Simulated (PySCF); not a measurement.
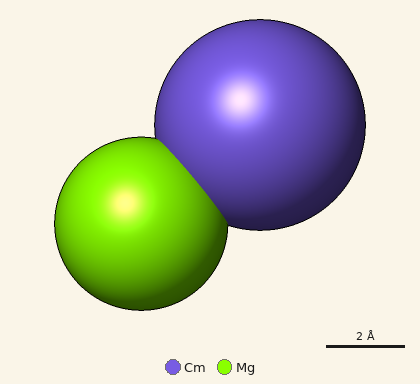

A diatomic species, drawn at its SCS-MP2/ANO-RCC-VDZP (ROHF) bond length. State: neutral, multiplicity 9. Singly occupied orbitals: π↑↑↑ δ↑↑ φ↑↑ σ↑. Program: PySCF 2.14.0; spin-free X2C-1e, Gaussian nucleus.

Give the equilibrium distance, the harmonic wavenumber and the dissociation energy to ground-configuration atoms with B2PLYP/ANO-RCC-VDZP (UKS); MP2/ANO-RCC-VDZP (ROHF); PBE/ANO-RCC-VDZP (UKS); PBE0/ANO-RCC-VDZP (UKS); SCS-MP2/ANO-RCC-VDZP (ROHF); r2SCAN/ANO-RCC-VDZP (UKS); revPBE/ANO-RCC-VDZP (UKS).

The species is CmMg.

| level | r_e (Å) | ω_e (cm⁻¹) | D_e (eV) |
| --- | --- | --- | --- |
| B2PLYP/ANO-RCC-VDZP (UKS) | 3.755 | 63 | 0.11 |
| MP2/ANO-RCC-VDZP (ROHF) | 3.791 | 62 | 0.19 |
| PBE/ANO-RCC-VDZP (UKS) | 3.388 | 126 | 0.39 |
| PBE0/ANO-RCC-VDZP (UKS) | 3.556 | 97 | 0.24 |
| SCS-MP2/ANO-RCC-VDZP (ROHF) | 4.017 | 48 | 0.13 |
| r2SCAN/ANO-RCC-VDZP (UKS) | 3.541 | 106 | 0.27 |
| revPBE/ANO-RCC-VDZP (UKS) | 3.490 | 108 | 0.27 |
